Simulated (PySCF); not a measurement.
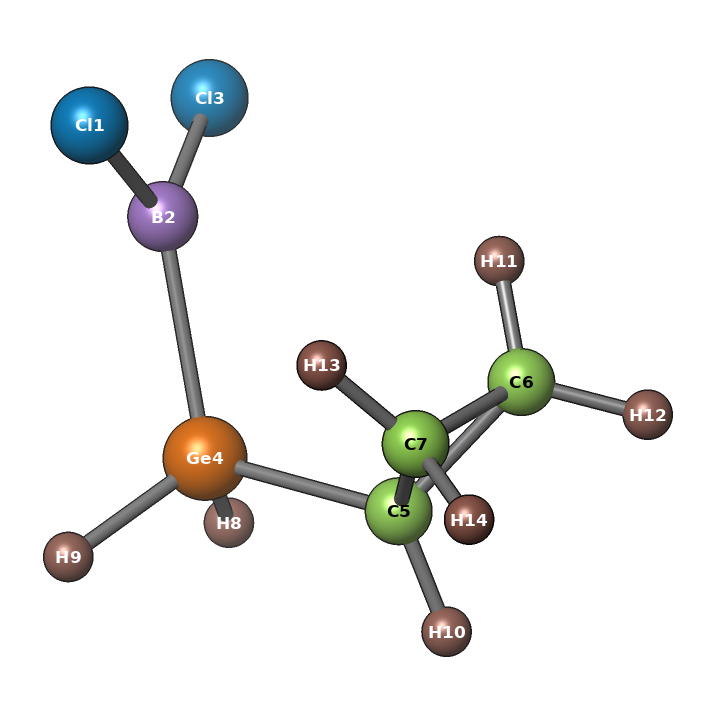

Computed geometry: GFN2-xTB optimisation. No frequency run is at hand to confirm it as a minimum. Properties computed with B3LYP/pcJ-1 (pcSseg-1 on Ge) indirect spin-spin coupling, non-relativistic, gas phase (PySCF 2.14.0). Isotopes: 11B, 13C, 1H.

Give the spin–spin coupling constants of these pairs, with the number of bonds between them: B2/H8, B2/H9, B2/C5, B2/C6, B2/H10.

```csv
pair,bonds apart,J (Hz)
"B2, H8",2,11.3
"B2, H9",2,12.0
"B2, C5",2,4.2
"B2, C6",3,1.4
"B2, H10",3,6.4
```

The geometry is semi-empirical. Around B, Ge such bond lengths and angles can be off by a tenth of an ångström or more and by several degrees, and values that hang on the shape move with them.

Cost: the PySCF run behind this (14 atoms in its input) needed 2.9 min of wall time on one thread of Arm Neoverse N1, with a peak memory of 1.3 GiB. The host was shared with other jobs.
